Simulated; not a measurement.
# Layer-resolved density of states of 2H-MoS₂ under honeycomb AlN

The density of states of 2H-MoS₂ under honeycomb AlN, projected onto the atoms of each layer (PBE-D3(BJ), 18 × 18 k-points in the plane). Symbols along the top name the layers, the dashed line is the valence edge. The brightest or darkest 1 % of values share one colour.

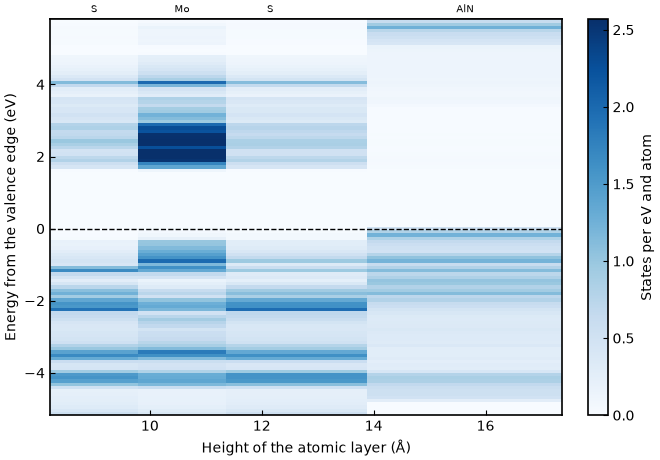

On this mesh of k-points the gap is 1.56 eV, and no layer has states in it. In the top 1 eV of the valence band the Mo layer at 10.6 Å has the most states per atom (0.92 per eV), in the lowest 1 eV of the conduction band the Mo layer at 10.6 Å (2.05). Both sheets share one cell in the plane, so at least one of them is strained.

Unless a measurement is named, the values are calculated.

The run (SCF, bands and DOS, PBE-D3(BJ), AlMoS2N, 5 atoms, k-mesh 18×18×1, cutoff 420 eV) took 43 s on 2 threads of Intel Xeon at 2.50GHz (Skylake/Cascade Lake), shared host.
